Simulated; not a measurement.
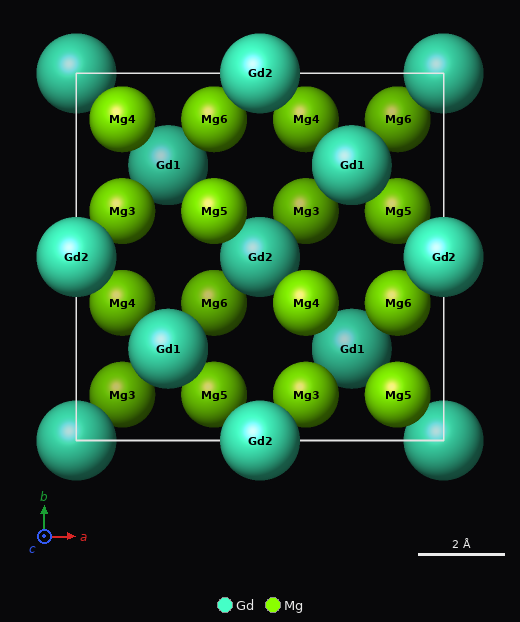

The input geometry (spheres-only view of the cell 4 times as large as that of the calculation, set on its symmetry axes, along the c axis; atoms are numbered from 1 in the order of the input). An atom can appear more than once, as a periodic image.

# Run report: GdMg$_{2}$, single-point calculation

- system: GdMg$_{2}$ (6 atoms in the cell)
- method: DFT PBEsol, scalar-relativistic, plane waves, PAW, spin-polarised

The structure was built on a prototype by a generator; it need not be a known phase. Figures and captions count atoms from 1; the log counts them from 0 in places.

Output
```
Gd: projections on atomic orbitals take those of the free atom [Kr 4d10] 4f7 5s2 5p6 5d1 6s2, of charge +0.00 (hamiltonian.pseudopotentials.projection_atoms); the dataset's partial waves leave at most 2.5e-4 of an orbital's norm unspanned inside its sphere
Engine: dft, x86_64-unknown-linux-gnu
Pseudopotentials: kind: paw
Pseudopotential: Gd, paw, valence charge 18, recommended cutoff 420 eV (normal), Gd.paw
Pseudopotential: Mg, paw, valence charge 10, recommended cutoff 420 eV (normal), Mg.paw
Functional definition: PBEsol
  exchange = pbesol_x
  correlation = pbesol_c
Crystal: 6 atoms, lattice volume = 159.208 Å³
Basis set: ecut = 420 eV, 3119 PW (Γ), exchange–correlation on 90×90×90 points (8 copies of the dense FFT grid, shifted against one another)
Bands: 54, of which v1, the nominal top of the filled ones, is band 38 counted from 1 (37 counted from 0)
Symmetry: 48 space group operations
Space group: Fd-3m (ITA 227), of the structure as read, at distance tolerance 5.4e-5 Å
Magnetic group: BNS 227.128 (UNI 1630), of the structure as read, at distance tolerance 5.4e-5 Å
k-points: 8 of 64
Non-local potential: Gd, projectors of the file, l = 0: 3, l = 1: 2, l = 2: 2, l = 3: 3
Non-local potential: Mg, projectors of the file, l = 0: 3, l = 1: 2, l = 2: 1
PAW form: soft (Blöchl's): semilocal exchange-correlation on the pseudo side does not see the compensation charge
PAW frozen core: Gd, regenerated for the run's functional, and the local potential with it (the file was generated under x = pbe(κ = 0.804, μ = 0.2195149727645171), c = pbe(β = 0.06672455060314922))
PAW frozen core: Mg, regenerated for the run's functional, and the local potential with it (the file was generated under x = pbe(κ = 0.804, μ = 0.2195149727645171), c = pbe(β = 0.06672455060314922))
PAW one-centre angular grid: Gd, 590 points (default); XC on 64 Gauss nodes
PAW one-centre angular grid: Mg, 110 points (default); XC on 64 Gauss nodes
Initial density: superposition of atomic densities (chi_scale 0.1, normalization cell)
Starting moments: Σ|m| = 14 μB on 2 of 6 sites
Initial wavefunctions: pseudopotential atomic-orbital guess
Functional: x = pbesol(κ = 0.804, μ = 0.12345679012345678), c = pbesol(β = 0.046)
iter 1 solved again at ethr=2.83e-3 eV; its pass at ethr=3.10e-3 eV (dr2=2.15e0 eV) is discarded
SCF iter   1: F=—  HF=-26099.814130 eV  |F-HF|=—  |Δ(HF+E_count)|=         —  Δρ=1.90e-1 (↑1.53e-1 ↓1.90e-1)  dr2=2.15e0  dr2_m=4.27e1  M=17.045 μB ∫|m|=17.069 μB  β_m=1.00  ethr=2.83e-3  ⟨swp⟩=1.1  Hψ=4417  notcnv=0
preconditioner: auto → Kerker (q_TF=auto, 2.412 Å⁻¹)  [metal: Δε(μ)=0.069 eV  Ē_g=3.844 eV  σ=0.100 eV  W_gap=0.37  n_scr=26 (ndim 8)  ℏωp=15.6 eV  f_vac=0.000  D(μ)=6.65/eV (n_scr^D=58)]
spin=Collinear: Kerker preconditioning applied to the charge; magnetization (m = ρ↑ − ρ↓) channel mixes plain (no charge-response kernel on spin).
SCF iter   2: F=—  HF=-26092.083870 eV  |F-HF|=—  |Δ(HF+E_count)|=    7.73e0  Δρ=1.00e-1 (↑1.59e-2 ↓1.00e-1)  dr2=1.76e1  dr2_m=3.83e0  M=13.016 μB ∫|m|=13.129 μB  β_m=0.15  ethr=2.83e-3  ⟨swp⟩=2.9  Hψ=1731  notcnv=0  defer=6
Mixer restart at iter 2: flushing history
SCF iter   3: F=—  HF=-26096.533851 eV  |F-HF|=—  |Δ(HF+E_count)|=    4.45e0  Δρ=4.20e-2 (↑9.49e-3 ↓4.20e-2)  dr2=3.58e0  dr2_m=4.31e-1  M=16.698 μB ∫|m|=16.722 μB  β_m=0.36  ethr=2.83e-3  ⟨swp⟩=3.4  Hψ=1798  notcnv=0  defer=33
Mixer restart at iter 3: flushing history
SCF iter   4: F=—  HF=-26097.609122 eV  |F-HF|=—  |Δ(HF+E_count)|=    1.08e0  Δρ=3.19e-2 (↑8.48e-3 ↓3.19e-2)  dr2=2.25e0  dr2_m=2.31e-1  M=16.681 μB ∫|m|=16.707 μB  β_m=0.65  ethr=2.83e-3  ⟨swp⟩=2.1  Hψ=1318  notcnv=0  defer=33
Mixer restart at iter 4: flushing history
SCF iter   5: F=—  HF=-26099.530286 eV  |F-HF|=—  |Δ(HF+E_count)|=    1.92e0  Δρ=1.55e-2 (↑7.91e-3 ↓1.55e-2)  dr2=8.40e-1  dr2_m=2.90e-2  M=16.484 μB ∫|m|=16.519 μB  β_m=1.00  ethr=2.83e-3  ⟨swp⟩=2.2  Hψ=1213  notcnv=0  defer=33
SCF iter   6: F=—  HF=-26101.957951 eV  |F-HF|=—  |Δ(HF+E_count)|=    2.43e0  Δρ=1.70e-2 (↑6.12e-3 ↓1.70e-2)  dr2=3.19e-1  dr2_m=1.71e-1  M=15.593 μB ∫|m|=15.648 μB  β_m=0.30  ethr=1.11e-3  ⟨swp⟩=2.7  Hψ=1469  notcnv=0  defer=25
SCF iter   7: F=—  HF=-26103.922585 eV  |F-HF|=—  |Δ(HF+E_count)|=    1.96e0  Δρ=1.99e-2 (↑1.60e-2 ↓1.99e-2)  dr2=1.99e0  dr2_m=1.40e-2  M=16.332 μB ∫|m|=16.354 μB  β_m=1.00  ethr=4.19e-4  ⟨swp⟩=3.7  Hψ=1695  notcnv=0  defer=35
SCF iter   8: F=—  HF=-26104.242075 eV  |F-HF|=—  |Δ(HF+E_count)|=   3.19e-1  Δρ=1.35e-2 (↑1.23e-2 ↓1.35e-2)  dr2=1.09e0  dr2_m=8.86e-4  M=16.353 μB ∫|m|=16.366 μB  β_m=1.00  ethr=4.19e-4  ⟨swp⟩=2.3  Hψ=1476  notcnv=0  defer=49
SCF iter   9: F=—  HF=-26104.204123 eV  |F-HF|=—  |Δ(HF+E_count)|=   3.80e-2  Δρ=3.85e-3 (↑3.85e-3 ↓3.54e-3)  dr2=1.02e-1  dr2_m=2.57e-4  M=16.222 μB ∫|m|=16.242 μB  β_m=0.30  ethr=4.19e-4  ⟨swp⟩=3.2  Hψ=1569  notcnv=0  defer=58
Mixer restart at iter 9: flushing history
spin-set hold released at iteration 9 (site moments contracting): the magnetisation degrees of freedom join the quasi-Newton model from the next iteration; the mixer history was flushed
SCF iter  10: F=—  HF=-26104.381056 eV  |F-HF|=—  |Δ(HF+E_count)|=   1.77e-1  Δρ=4.67e-3 (↑2.22e-3 ↓4.67e-3)  dr2=9.79e-3  dr2_m=1.59e-2  M=15.942 μB ∫|m|=15.974 μB  β_m=0.50  ethr=1.34e-4  ⟨swp⟩=2.1  Hψ=1280  notcnv=0  defer=56
SCF iter  11: F=—  HF=-26104.638394 eV  |F-HF|=—  |Δ(HF+E_count)|=   2.57e-1  Δρ=9.68e-3 (↑3.65e-3 ↓9.68e-3)  dr2=2.95e-1  dr2_m=1.45e-2  M=16.144 μB ∫|m|=16.168 μB  β_m=0.41  ethr=1.29e-5  ⟨swp⟩=3.0  Hψ=1673  notcnv=0  defer=56
SCF iter  12: F=—  HF=-26104.574706 eV  |F-HF|=—  |Δ(HF+E_count)|=   6.37e-2  Δρ=4.18e-3 (↑4.84e-4 ↓4.18e-3)  dr2=3.94e-2  dr2_m=5.15e-3  M=15.971 μB ∫|m|=16.006 μB  β_m=0.34  ethr=1.29e-5  ⟨swp⟩=2.5  Hψ=1672  notcnv=0  defer=58
SCF iter  13: F=—  HF=-26104.571514 eV  |F-HF|=—  |Δ(HF+E_count)|=   3.19e-3  Δρ=2.60e-3 (↑2.28e-4 ↓2.60e-3)  dr2=1.54e-2  dr2_m=2.17e-3  M=15.922 μB ∫|m|=15.959 μB  β_m=0.37  ethr=1.29e-5  ⟨swp⟩=2.0  Hψ=1034  notcnv=0  defer=58
SCF iter  14: F=—  HF=-26104.569916 eV  |F-HF|=—  |Δ(HF+E_count)|=   1.60e-3  Δρ=3.53e-4 (↑3.53e-4 ↓3.44e-4)  dr2=3.68e-4  dr2_m=1.38e-4  M=15.825 μB ∫|m|=15.868 μB  β_m=0.69  ethr=1.29e-5  ⟨swp⟩=2.0  Hψ=1084  notcnv=0  defer=58
SCF iter  15: F=—  HF=-26104.570613 eV  |F-HF|=—  |Δ(HF+E_count)|=   6.97e-4  Δρ=1.20e-3 (↑4.01e-4 ↓1.20e-3)  dr2=1.58e-3  dr2_m=7.06e-4  M=15.733 μB ∫|m|=15.781 μB  β_m=0.69  ethr=4.84e-7  ⟨swp⟩=2.1  Hψ=1255  notcnv=0  defer=58
SCF iter  16: F=—  HF=-26104.571280 eV  |F-HF|=—  |Δ(HF+E_count)|=   6.67e-4  Δρ=2.55e-4 (↑2.55e-4 ↓2.26e-4)  dr2=1.59e-4  dr2_m=5.46e-5  M=15.613 μB ∫|m|=15.667 μB  β_m=0.84  ethr=4.84e-7  ⟨swp⟩=2.0  Hψ=1472  notcnv=0  defer=58
SCF iter  17: F=—  HF=-26104.571710 eV  |F-HF|=—  |Δ(HF+E_count)|=   4.31e-4  Δρ=1.15e-4 (↑1.15e-4 ↓9.03e-5)  dr2=7.72e-5  dr2_m=8.52e-6  M=15.482 μB ∫|m|=15.543 μB  β_m=0.92  ethr=2.10e-7  ⟨swp⟩=2.3  Hψ=1398  notcnv=0  defer=58
SCF iter  18: F=—  HF=-26104.571820 eV  |F-HF|=—  |Δ(HF+E_count)|=   1.10e-4  Δρ=4.76e-5 (↑4.26e-5 ↓4.76e-5)  dr2=7.62e-6  dr2_m=1.49e-6  M=15.387 μB ∫|m|=15.453 μB  β_m=0.96  ethr=1.02e-7  ⟨swp⟩=2.8  Hψ=1449  notcnv=0  defer=58
SCF iter  19: F=—  HF=-26104.571839 eV  |F-HF|=—  |Δ(HF+E_count)|=   1.96e-5  Δρ=8.07e-5 (↑6.75e-6 ↓8.07e-5)  dr2=1.03e-5  dr2_m=2.48e-6  M=15.418 μB ∫|m|=15.482 μB  β_m=0.96  ethr=1.00e-8  ⟨swp⟩=2.4  Hψ=1388  notcnv=0  defer=58
SCF iter  20: F=—  HF=-26104.571838 eV  |F-HF|=—  |Δ(HF+E_count)|=   9.93e-7  Δρ=1.35e-5 (↑4.54e-6 ↓1.35e-5)  dr2=2.09e-7  dr2_m=8.39e-8  M=15.421 μB ∫|m|=15.485 μB  β_m=0.98  ethr=1.00e-8  ⟨swp⟩=1.6  Hψ=976  notcnv=0  defer=58
SCF iter  21: F=-26104.571839 eV  HF=-26104.571839 eV  |F-HF|=3.86e-10  |Δ(HF+E_count)|=   1.04e-7  Δρ=8.18e-7 (↑8.18e-7 ↓7.26e-7)  dr2=3.11e-9  dr2_m=4.04e-10  M=15.423 μB ∫|m|=15.487 μB  ethr=1.32e-10  ⟨swp⟩=11.6  Hψ=3631  notcnv=0
SCF 1 converged in 21 iterations: F = -26104.571839 eV  dr2 = 3.11e-9
  greatest PAW one-centre occupation: 1.000 electrons in one spin orbital (limit 2), on the Mg atom at site 3 (counted from 0), in its partial waves of l = 0
```

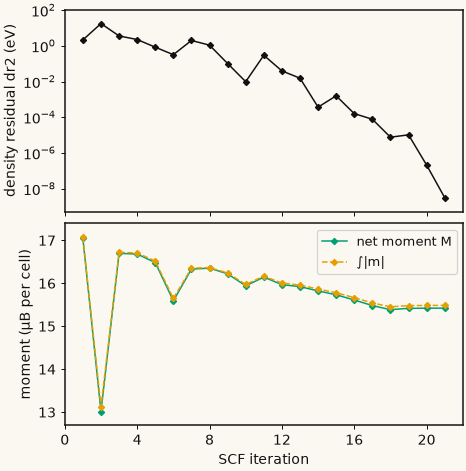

Convergence of the self-consistent field: density residual dr2 and magnetic moment against the SCF iteration. The residual falls unevenly and jumps up by a factor of two or more 4 times on the way down. The net moment goes from 17.0 to 15.4 μB per cell, with excursions between 13.0 and 17.0 on the way.

```
SCF converged after 21 iterations
Magnetization: 15.4232 μB (45.7116 up, 30.2884 down)
Absolute magnetization: 15.4885 μB (∫|ρ↑−ρ↓|, with the PAW one-centre terms)
Spin contamination: 0.0535 ħ² per cell (⟨S²⟩ above its minimum at these occupations)
Per-site moments (μB) at R_I (Å): [(7.284962191884141, 1.471312782699741), (7.284962191884137, 1.4713127826997414), (0.02213397896189244, 1.2547397570190055), (0.02213397896189215, 1.2547397570190055), (0.02213397896189292, 1.2547397570190055), (0.022133978961892647, 1.2547397570190055)]
Free energy (F): -26104.571839 eV
Harris-Foulkes:  -26104.571839 eV  (|F-HF|=3.86e-10)
Internal energy: -26104.514998 eV  (E = F + TS)
E sigma→0 (E₀):  -26104.543418 eV
Entropy (-TS):   -0.056840 eV (-9.473 meV/atom)
Fermi energy:    8.118760 eV
--- Per-component energies (eV) ---
  E_band       = -1522.356905
  E_kinetic    = 1100.254921
  E_local      = -10844.134538  (includes V_loc(G=0)·N_el)
  E_nonlocal   = 974.660911
  E_hartree    = 4106.848204
  E_xc         = -572.541314
  E_vxc        = -646.416077  (∫ρ·V_xc dr)
  E_paw        = -13820.564967  (= ΣΔE_a)
  E_vpaw       = -320.415740  (= ΣTr[D̂ρ^β])
  E_aug_tail   = -0.000006  (compensation charges beyond the density's cutoff)
  E_ewald      = -7050.596000
  E_core_change = 1.557791  (= ΣΔE_core)
  E_smearing   = -0.056840  (= −TS)
  E_closure    = 0.000000  (closes the sum)
  Σ components = -26104.571839   (vs F -26104.571839, Δ=0.00e0)
--- Forces (eV/Å), atoms counted from 1 ---
  atom   1  Gd     0.00000000     0.00000000     0.00000000
  atom   2  Gd     0.00000000     0.00000000     0.00000000
  atom   3  Mg     0.00000000    -0.00000000    -0.00000000
  atom   4  Mg     0.00000000     0.00000000    -0.00000000
  atom   5  Mg     0.00000000    -0.00000000    -0.00000000
  atom   6  Mg     0.00000000    -0.00000000    -0.00000000
  max |Σ_I F_I| component: 1.73e-18 eV/Å
--- Stress (GPa, compression-positive) ---
       -1.273045      -0.000000       0.000000
       -0.000000      -1.273045      -0.000000
        0.000000       0.000000      -1.273045
  P = ⅓ Tr σ = -1.2730 GPa (-12.730 kbar)
--- Band table (eV; the first three rows and the last of 16) ---
  k-point 0 ↑: bands = ["-67.0185", "-67.0145", "-67.0145", "-67.0145", "-37.2215", "-37.1947", "-34.0139", "-33.9783", "-33.9783", "-33.9783", "-33.9527", "-33.9527", "-33.9453", "-33.9453", "-33.9453", "-33.9368", "-33.9368", "-33.9368", "-14.6922", "-14.6922", "-14.6922", "-14.5511", "-14.5511", "-14.5511", "1.9170", "3.2981", "3.3265", "3.3265", "3.3265", "3.3362", "3.3362", "3.3362", "3.3564", "3.3564", "3.3564", "3.3596", "3.3835", "3.3835", "3.3835", "7.1186", "7.1186", "7.1513", "7.1654", "7.1654", "7.1654", "7.2137", "7.2137", "7.2137", "9.0607", "10.9189", "10.9189", "10.9189", "11.1671", "11.1671"]
  k-point 1 ↑: bands = ["-67.0181", "-67.0150", "-67.0145", "-67.0145", "-37.2187", "-37.1975", "-34.0097", "-33.9800", "-33.9772", "-33.9772", "-33.9517", "-33.9517", "-33.9478", "-33.9455", "-33.9455", "-33.9386", "-33.9386", "-33.9368", "-14.6998", "-14.6998", "-14.6902", "-14.5549", "-14.5434", "-14.5434", "2.3485", "3.3031", "3.3225", "3.3252", "3.3252", "3.3368", "3.3437", "3.3437", "3.3529", "3.3537", "3.3537", "3.3606", "3.3774", "3.3774", "3.3831", "5.3203", "6.5115", "6.5115", "6.7503", "7.4362", "7.4362", "7.8834", "7.8834", "8.3727", "9.9675", "10.4299", "10.6994", "10.6994", "11.1685", "11.1685"]
  k-point 2 ↑: bands = ["-67.0175", "-67.0155", "-67.0145", "-67.0145", "-37.2149", "-37.2014", "-34.0043", "-33.9829", "-33.9761", "-33.9761", "-33.9503", "-33.9500", "-33.9500", "-33.9461", "-33.9461", "-33.9408", "-33.9408", "-33.9368", "-14.7068", "-14.7068", "-14.6886", "-14.5582", "-14.5365", "-14.5365", "3.2802", "3.3031", "3.3302", "3.3302", "3.3374", "3.3380", "3.3380", "3.3407", "3.3597", "3.3635", "3.3635", "3.3655", "3.3655", "3.3826", "3.4214", "3.7663", "6.2818", "6.2818", "6.8580", "7.6279", "7.7764", "7.7764", "8.1594", "8.1594", "10.0037", "10.0037", "11.0067", "11.3265", "11.4116", "11.4116"]
  k-point 7 ↓: bands = ["-67.0136", "-67.0136", "-67.0116", "-67.0116", "-34.0610", "-34.0610", "-33.9946", "-33.9946", "-33.9742", "-33.9742", "-33.9444", "-33.9444", "-33.9417", "-33.9417", "-33.9374", "-33.9374", "-33.9345", "-33.9345", "-12.3755", "-12.3755", "-12.2541", "-12.2541", "-12.1302", "-12.1302", "4.2124", "4.2124", "5.6739", "5.6739", "7.8429", "7.8429", "8.3187", "8.3187", "8.4354", "8.4354", "8.4533", "8.4533", "8.5115", "8.5115", "8.5216", "8.5216", "8.5517", "8.5517", "8.6503", "8.6503", "8.8801", "8.8801", "9.5707", "9.5707", "10.2366", "10.2366", "11.0410", "11.0410", "12.9665", "12.9665"]
--- Löwdin populations: 6 sites ---
  site symbol       q [e]    m [muB]
     0     Gd     18.7759     7.6351
     1     Gd     18.7759     7.6351
     2     Mg      9.1859    -0.0150
     3     Mg      9.1859    -0.0150
     4     Mg      9.1859    -0.0150
     5     Mg      9.1859    -0.0150
  spilling = 0.022427 (of n_electrons = 76.000000)
--- Occupation matrices: 2 shells (Löwdin-built; ε = 2.00e-2, provisional) ---
  Gd0 f_4F: site group Td (-43m)
  Gd0 f_4F up     Tr n = 6.9972  λ = 0.999 1.000 1.000 1.000 1.000 1.000 1.000  [7× z3 0.14 (T1 0.43) T1(0.43)]
  Gd0 f_4F dn     Tr n = 0.1266  λ = 0.005 0.010 0.010 0.010 0.031 0.031 0.031  [4× z3 0.25 (T2 0.75) T2(0.75) | 3× z(x2-y2) 0.33 (T1 1.00) T1(1.00)]
  Gd1 f_4F: site group Td (-43m)
  Gd1 f_4F up     Tr n = 6.9972  λ = 0.999 1.000 1.000 1.000 1.000 1.000 1.000  [7× z3 0.14 (T1 0.43) T1(0.43)]
  Gd1 f_4F dn     Tr n = 0.1266  λ = 0.005 0.010 0.010 0.010 0.031 0.031 0.031  [4× z3 0.25 (T2 0.75) T2(0.75) | 3× z(x2-y2) 0.33 (T1 1.00) T1(1.00)]
  Tr n, λ and their labels are of the run-group-symmetrised matrices; stabiliser: 48 of 96 elements of G0×{1,Θ} (closed), max defect 4.0e-15 at τ = 4.2e-3
```

File populations.tsv
```
# site	symbol	l	j	q_up	q_dn
# orbitals = lowdin
# n_electrons = 76.000000
# spilling = 0.022427
# projection_atom_Gd: [Kr 4d10] 4f7 5s2 5p6 5d1 6s2
0	Gd	0_5S	-	0.992127	0.992943
0	Gd	0_6S	-	0.573709	0.534255
0	Gd	1_5P	-	2.995064	2.988648
0	Gd	2_5D	-	1.647436	0.927920
0	Gd	3_4F	-	6.997187	0.126608
1	Gd	0_5S	-	0.992127	0.992943
1	Gd	0_6S	-	0.573709	0.534255
1	Gd	1_5P	-	2.995064	2.988648
1	Gd	2_5D	-	1.647436	0.927920
1	Gd	3_4F	-	6.997187	0.126608
2	Mg	0_2S	-	0.998441	0.998319
2	Mg	0_3S	-	0.587093	0.602209
2	Mg	1_2P	-	2.999948	2.999924
3	Mg	0_2S	-	0.998441	0.998319
3	Mg	0_3S	-	0.587093	0.602209
3	Mg	1_2P	-	2.999948	2.999924
4	Mg	0_2S	-	0.998441	0.998319
4	Mg	0_3S	-	0.587093	0.602209
4	Mg	1_2P	-	2.999948	2.999924
5	Mg	0_2S	-	0.998441	0.998319
5	Mg	0_3S	-	0.587093	0.602209
5	Mg	1_2P	-	2.999948	2.999924
```

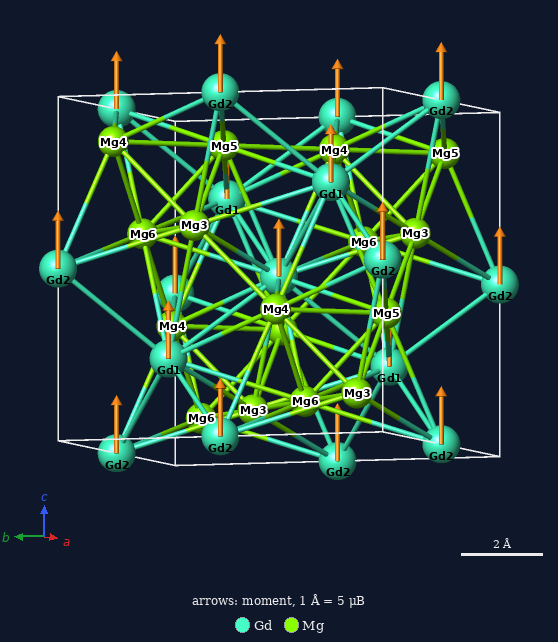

Magnetic moments of the sites as orange arrows (ball-and-stick view of the cell 4 times as large as that of the calculation, set on its symmetry axes, seen at an oblique angle; atoms are numbered from 1 in the order of the input); small moments hardly show. The run is collinear, so the axis drawn is arbitrary. Site moments: Gd1, Gd2 (7.28 μB). They are counted near the atoms and needn't add up to the moment of the cell.

The run was set up as follows.

Input
```yaml
crystal:
  lattice:
    - [0.0, 4.30174541, 4.30174541]
    - [4.30174541, 0.0, 4.30174541]
    - [4.30174541, 4.30174541, 0.0]
  atoms:
    - { symbol: Gd, position: [0.75, 0.75, 0.75], spin: 7.0 }
    - { symbol: Gd, position: [0.5, 0.5, 0.5], spin: 7.0 }
    - { symbol: Mg, position: [0.125, 0.125, 0.125] }
    - { symbol: Mg, position: [0.625, 0.125, 0.125] }
    - { symbol: Mg, position: [0.125, 0.625, 0.125] }
    - { symbol: Mg, position: [0.125, 0.125, 0.625] }
basis:
  ecutwfc: 420
kpoints:
  mp_grid: { grid: [4, 4, 4] }
hamiltonian:
  xc: pbesol
scf:
  occupations: { method: gaussian, width: 0.1 }
  lower_state_search: "off"
output:
  forces: true
  stress: true
  eigenvalues: true
  populations: true
  hubbard: { sites: [{ species: Gd, l: f }] }
magnetization:
  spin_polarized: true
```

Command:
```bash
dft run input.yaml --threads 8 --pin off --max-ram 14336MiB --backend cpu --events-out ev --progress --plain --runs-dir out
```

Results in brief

```csv
quantity,value
outcome,converged
space group (tolerance 0.01 Å),Fd-3m (227)
electrons treated,76
free energy,−26104.5718 eV
Fermi energy,8.119 eV
gap on the k-point mesh,none (metallic)
net moment of the cell,15.42 μB
integrated absolute moment,15.49 μB
pressure,−1.27 GPa
largest force (length of the vector),under 0.001 eV/Å
hardware,"8 threads of Intel Xeon (Granite Rapids), 32 GiB of memory available, shared host"
wall time,2.4 s (CPU time 13 s)
peak memory,0.68 GiB
```

Notes

The electronic state found may not be the lowest one.
